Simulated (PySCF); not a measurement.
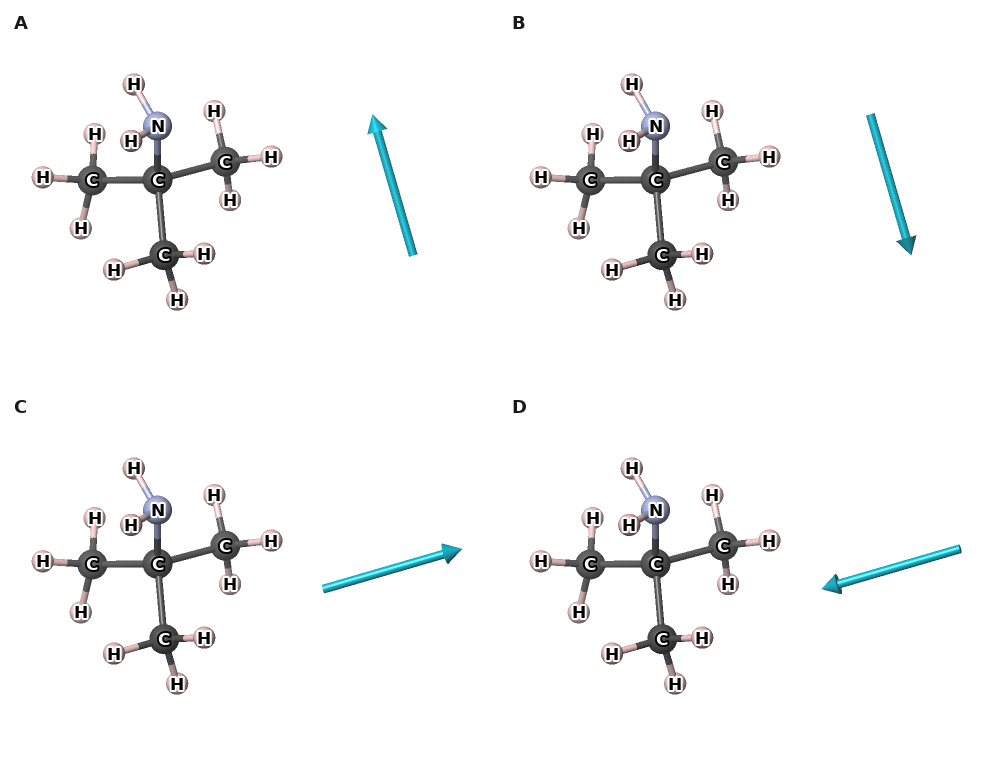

The same molecule four times, each with an arrow. Geometry: a frame of a GFN2-xTB molecular-dynamics simulation, not a minimum. Method: PBE0/def2-SVPD, gas phase (PySCF 2.14.0).

Which arrow points along the dipole moment, from the negative to the positive end?

D. The dipole moment is 1.35 D.

Timing: the TDDFT PBE0/def2-SVPD run behind this (16 atoms in its input) took 16 s of wall time on one thread of Arm Neoverse V1, with a peak memory of 0.78 GiB. The host was shared, so the time is rough.
